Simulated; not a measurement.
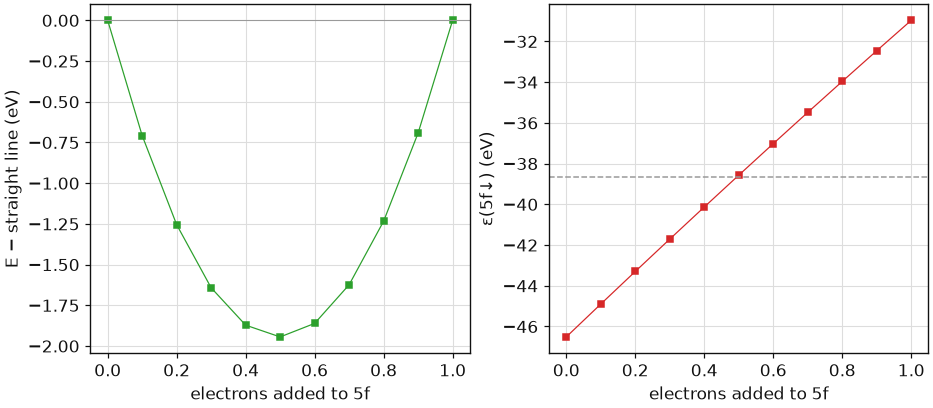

Computed with the in-house radial solver: scalar-relativistic Kohn-Sham, BLYP, spin-polarised, spherical densities, finite nucleus. The occupation of the 5f shell is varied from Cf⁴⁺ ([Rn] 5f8 (high spin)) to Cf³⁺ ([Rn] 5f9 (high spin)), with spherical fractional occupations. The plot shows the total energy less the straight line between the end points, and the eigenvalue of 5f↓ (the dashed line is minus the energy to take the whole electron out).

### Describe the curve.

The curve is convex (below the straight line), with the largest deviation among the points computed, −1.94 eV, at 0.5. The end points differ by 38.7 eV, the energy to take the electron out. The eigenvalue, which is the slope of the energy (Janak's theorem), moves from −46.5 eV at 0 to −31.0 eV at 1; for a straight line it would stay constant, and a parabola would sag by an eighth of this change, scaled to a whole electron, 1.94 eV. Convexity is the mark of the delocalisation error, which puts fractional charges too low; for p, d and f shells the spherical spreading of the fraction adds to it.

Time and hardware: 11 timed runs behind this took 0.28 to 0.3 s of wall time each (median 0.29 s), on one thread (processor not recorded).
